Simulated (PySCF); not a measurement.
# C₆H₄FN: excited-state relaxation

Wanted: excited-state relaxation for C₆H₄FN (`C=C(C#N)C#CCF`).

Programs: PySCF 2.14.0, with routines of our own; each step states its level. All values are computed. Atoms count from 0.

### Step 1. The starting structure

12 atoms, charge 0, multiplicity 1; geometry from: GFN2-xTB.

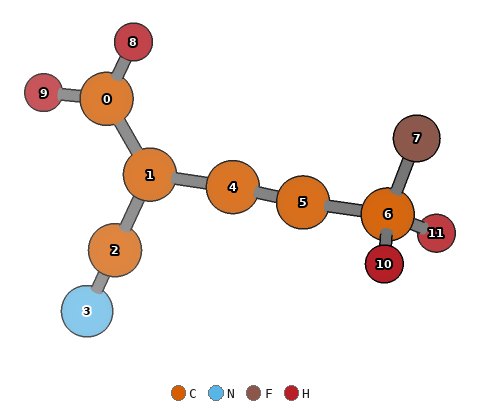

The starting geometry (carbon orange, nitrogen blue, fluorine brown, hydrogen red).

### Step 2. Relaxing the molecule at PBE0/6-31G*

What the job is given:

```
{"job": {"xc": "PBE0", "basis": "6-31G*", "grid": 1, "kind": "geom"}, "charge": 0, "multiplicity": 1}
C      0.074683     2.291734     0.868508
C     -0.618808     1.173447     0.628207
C     -2.017215     1.097807     0.873744
N     -3.143015     1.031263     1.071130
C     -0.045555    -0.018042     0.119358
C      0.372021    -1.062541    -0.307397
C      0.966803    -2.273709    -0.827648
F      2.317828    -2.115146    -1.037769
H      1.133613     2.339691     0.680935
H     -0.406420     3.173095     1.256293
H      0.847246    -3.100209    -0.115399
H      0.520018    -2.538076    -1.794693
```

The run is started by

```console
$ OMP_NUM_THREADS=1 python excited_run.py task.json out
```

This one command runs all jobs of the session in turn.

The program printed:

```text
step   0  E = -385.06763562  max force = 0.039930
step   1  E = -385.06938354  max force = 0.001184
step   2  E = -385.06939569  max force = 0.001021
step   3  E = -385.06940426  max force = 0.000480
step   4  E = -385.06940672  max force = 0.000269
optimisation converged
```

Wall time 21 s (1 thread of Arm Neoverse V1, shared host); peak memory 0.51 GiB.

Along the way:

```tsv
step	energy from step 0 (eV)	largest force component (eV/Å)
0	0.0000	2.0533
1	-0.0476	0.0609
2	-0.0479	0.0525
3	-0.0481	0.0247
4	-0.0482	0.0138
```

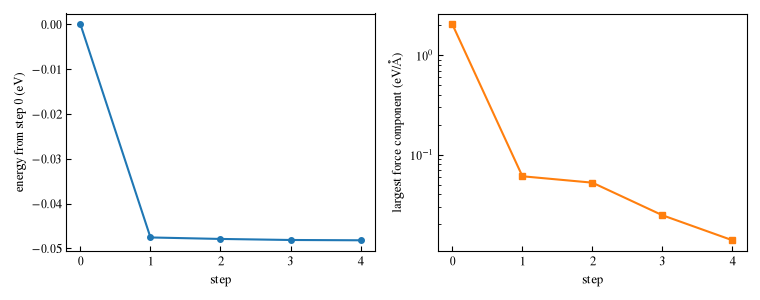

Energy and force, step by step.

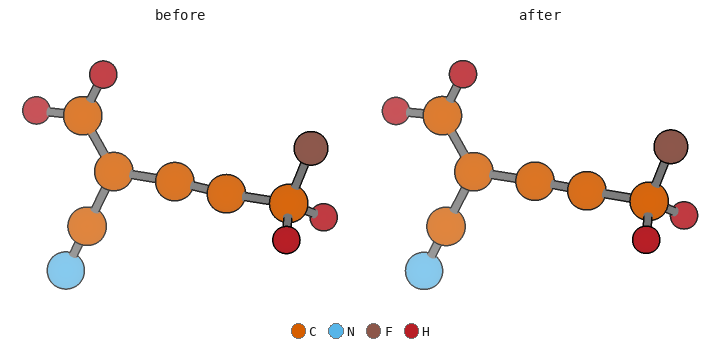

Before and after, at one scale.

Distances of close pairs at the start and the end, largest changes first:

```tsv
bond	before (Å)	after (Å)	change (Å)
C1–C2	1.422	1.439	+0.017
C2–N3	1.145	1.161	+0.016
C5–C6	1.446	1.457	+0.011
C1–C4	1.417	1.426	+0.009
C0–C1	1.338	1.346	+0.008
C0–H8	1.076	1.084	+0.008
C0–H9	1.076	1.084	+0.008
C4–C5	1.203	1.210	+0.007
```

The final coordinates are the input of the step that follows.

```tsv
at the end point	value
rotational constants (GHz, main isotopes)	5.133, 0.841, 0.726
dipole moment (D)	2.31
```

### Step 3. Excited-state relaxation: TDDFT PBE0/6-31G*

What the job is given:

```
{"job": {"kind": "xopt", "state": "S1", "method": "TDDFT", "freq": false, "xc": "PBE0", "basis": "6-31G*", "grid": 1}, "charge": 0, "multiplicity": 1}
C      0.159326     2.254064     0.881002
C     -0.525429     1.119386     0.646314
C     -1.940556     1.067530     0.899335
N     -3.082703     1.013132     1.098958
C      0.070626    -0.075999     0.147863
C      0.546621    -1.104757    -0.275638
C      1.141620    -2.334299    -0.782114
F      2.499738    -2.193315    -0.956844
H      1.226265     2.303925     0.693405
H     -0.341975     3.136964     1.261623
H      0.961031    -3.157022    -0.078588
H      0.689454    -2.602823    -1.745365
```

Method: TDDFT PBE0/6-31G* excited-state geometry optimisation, gas phase.

The program printed:

```text
final grid: 51392 points
cycle   1  E = -384.9827295781  dE =  1.186e+00  |g| = 6.425e-01  |ddm| = 4.259e+00
cycle   2  E = -384.7963422564  dE =  1.864e-01  |g| = 1.150e+00  |ddm| = 2.003e+00
cycle   3  E = -385.0564734961  dE = -2.601e-01  |g| = 2.386e-01  |ddm| = 1.355e+00
cycle   4  E = -385.0679940871  dE = -1.152e-02  |g| = 8.023e-02  |ddm| = 2.718e-01
cycle   5  E = -385.0691698590  dE = -1.176e-03  |g| = 3.025e-02  |ddm| = 8.863e-02
cycle   6  E = -385.0693775898  dE = -2.077e-04  |g| = 1.078e-02  |ddm| = 3.417e-02
cycle   7  E = -385.0694058905  dE = -2.830e-05  |g| = 1.778e-03  |ddm| = 1.136e-02
cycle   8  E = -385.0694065983  dE = -7.078e-07  |g| = 6.704e-04  |ddm| = 2.456e-03
cycle   9  E = -385.0694067085  dE = -1.102e-07  |g| = 2.119e-04  |ddm| = 8.511e-04
cycle  10  E = -385.0694067196  dE = -1.100e-08  |g| = 8.380e-05  |ddm| = 3.224e-04
cycle  11  E = -385.0694067213  dE = -1.797e-09  |g| = 1.554e-05  |ddm| = 1.028e-04
cycle  12  E = -385.0694067214  dE = -4.752e-11  |g| = 5.052e-06  |ddm| = 1.894e-05
converged SCF energy = -385.0694067214

vertical S1 at the ground-state geometry: 5.1688 eV
step    E(state)/Eh    max force   excitation/eV  root
  0    -384.87608545   0.101575     5.1679      1
  1    -384.89448165   0.006762     4.3521      1
  2    -384.89639522   0.008148     4.2826      1
  3    -384.89986787   0.013874     4.1646      1
  4    -384.90472474   0.011383     3.8935      1
  5    -384.91311287   0.024573     2.5035      1
  6    -384.91658049   0.013317     2.3876      1
  7    -384.91958351   0.006171     1.8922      1
  8    -384.92437027   0.012587     1.0182      1
  9    -384.93950989   0.067196     0.2197      1
optimisation not converged (near crossing with ground state)
```

Wall time 1.8 min (1 thread of Arm Neoverse V1, shared host); peak memory 0.64 GiB.

Why it failed: The excited state lay within 0.8 eV of the ground state, the driver's bar for a possible crossing, so it stopped. Cure: use a multireference or spin-flip method there. Numbers from the part that failed are no properties of the molecule.

### Step 4. Excited-state relaxation: UKS PBE0/6-31G*

Settings changed since step 3:

```diff
@@ -1,2 +1,2 @@
-{"job": {"kind": "xopt", "state": "S1", "method": "TDDFT", "freq": false, "xc": "PBE0", "basis": "6-31G*", "grid": 1}, "charge": 0, "multiplicity": 1}
+{"job": {"kind": "xopt", "state": "T1", "method": "UKS", "freq": false, "xc": "PBE0", "basis": "6-31G*", "grid": 1}, "charge": 0, "multiplicity": 1}
 C      0.159326     2.254064     0.881002
```

With the program's defaults for keys left out, this is: UKS PBE0/6-31G* excited-state geometry optimisation, gas phase.

The program printed:

```text
final grid: 51392 points
cycle   1  E = -384.9827295781  dE =  1.186e+00  |g| = 6.425e-01  |ddm| = 4.259e+00
cycle   2  E = -384.7963422564  dE =  1.864e-01  |g| = 1.150e+00  |ddm| = 2.003e+00
cycle   3  E = -385.0564734961  dE = -2.601e-01  |g| = 2.386e-01  |ddm| = 1.355e+00
cycle   4  E = -385.0679940871  dE = -1.152e-02  |g| = 8.023e-02  |ddm| = 2.718e-01
cycle   5  E = -385.0691698590  dE = -1.176e-03  |g| = 3.025e-02  |ddm| = 8.863e-02
cycle   6  E = -385.0693775898  dE = -2.077e-04  |g| = 1.078e-02  |ddm| = 3.417e-02
cycle   7  E = -385.0694058905  dE = -2.830e-05  |g| = 1.778e-03  |ddm| = 1.136e-02
cycle   8  E = -385.0694065983  dE = -7.078e-07  |g| = 6.704e-04  |ddm| = 2.456e-03
cycle   9  E = -385.0694067085  dE = -1.102e-07  |g| = 2.119e-04  |ddm| = 8.511e-04
cycle  10  E = -385.0694067196  dE = -1.100e-08  |g| = 8.380e-05  |ddm| = 3.224e-04
cycle  11  E = -385.0694067213  dE = -1.797e-09  |g| = 1.554e-05  |ddm| = 1.028e-04
cycle  12  E = -385.0694067214  dE = -4.752e-11  |g| = 5.052e-06  |ddm| = 1.894e-05
converged SCF energy = -385.0694067214

vertical T1 at the ground-state geometry: 3.0105 eV
step    E(state)/Eh    max force   <S^2>
  0    -384.94887512   0.179632    2.0199
  1    -384.97885233   0.034218    2.0300
  2    -384.98110523   0.008610    2.0304
  3    -384.98160352   0.006270    2.0303
  4    -384.98177588   0.004300    2.0303
  5    -384.98185022   0.001066    2.0305
  6    -384.98190764   0.002014    2.0305
  7    -384.98228154   0.010820    2.0309
  8    -384.98290018   0.003598    2.0307
  9    -384.98451531   0.015566    2.0306
 10    -384.98708199   0.061084    2.0287
 11    -384.98971632   0.036027    2.0301
 12    -384.99341931   0.014405    2.0311
 13    -384.99435311   0.005972    2.0319
 14    -384.99452144   0.002322    2.0323
 15    -384.99456186   0.001167    2.0324
 16    -384.99457310   0.000744    2.0324
 17    -384.99457631   0.000563    2.0324
 18    -384.99457824   0.000268    2.0324
optimisation converged
vertical emission -1.3533 eV, adiabatic 2.0362 eV, Stokes shift 4.3638 eV, reorganisation 0.9743 (excited) and 3.3895 eV (ground)
```

Run time: 2.5 min. Hardware: 1 thread of Arm Neoverse V1, shared host; peak memory 0.56 GiB.

Key values:

```tsv
quantity	value
vertical gap at the ground-state geometry, T1	3.01 eV
adiabatic energy, T1	2.04 eV
vertical gap at the relaxed geometry, T1	-1.35 eV
difference of the two gaps, T1	4.36 eV
geometry moved (RMSD), T1	0.542 Å
```

Bonds of the start that changed most:

```tsv
bond	start (Å)	end (Å)
C0–C1	1.346	1.471
C1–C4	1.426	1.388
C1–C2	1.438	1.410
C4–C5	1.210	1.224
C2–N3	1.161	1.169
C5–C6	1.457	1.454
```

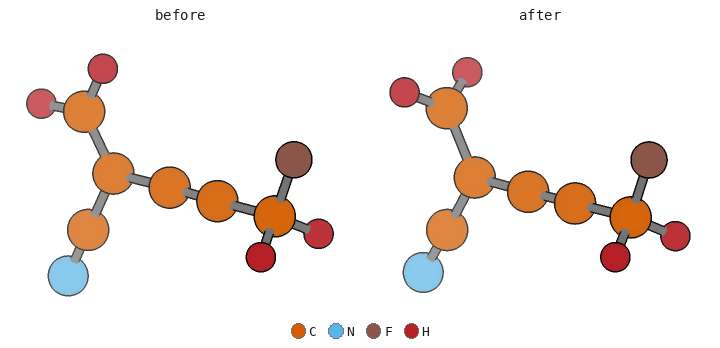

Before and after.

Mulliken spin populations:

```tsv
atom	value (e)
C0	1.07
C1	0.62
C2	-0.18
N3	0.32
C4	-0.28
C5	0.50
C6	-0.03
F7	0.00
H8	-0.03
H9	-0.03
H10	0.02
H11	0.02
```

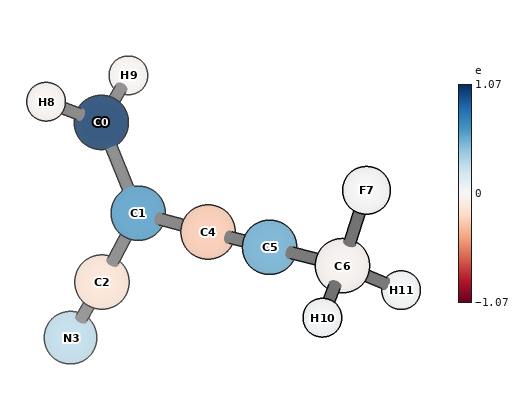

Mulliken spin populations, as colours on the atoms.

### Step 5. Summary of results

| quantity | value |
| --- | --- |
| rotational constants (main isotopes) | 5.13, 0.84, 0.73 GHz |
| vertical gap at the ground-state geometry, T1 (step 4, UKS PBE0/6-31G*) | 3.01 eV |
| adiabatic energy, T1 (step 4, UKS PBE0/6-31G*) | 2.04 eV |
| vertical gap at the relaxed geometry, T1 (step 4, UKS PBE0/6-31G*) | -1.35 eV |
| difference of the two gaps, T1 (step 4, UKS PBE0/6-31G*) | 4.36 eV |
| runs | 1 failed, 0 ended on unsound input |

What this shows: Relaxing lowered the energy by 0.048 eV in 4 steps; the close pair that moved most is C1–C2, from 1.422 to 1.439 Å. In step 4 the harmonic model is doubtful. Where no frequencies were run, the relaxed excited state may be a saddle. In step 4 the gap at the relaxed geometry is under 0.8 eV (below zero), where a single closed-shell reference fails, so that gap and differences built on it are unreliable. In step 4 (excited-state relaxation), among the bonds C0–C1 changes most, from 1.346 to 1.471 Å. The atoms move far more than that, so angles or torsions carry the main change.
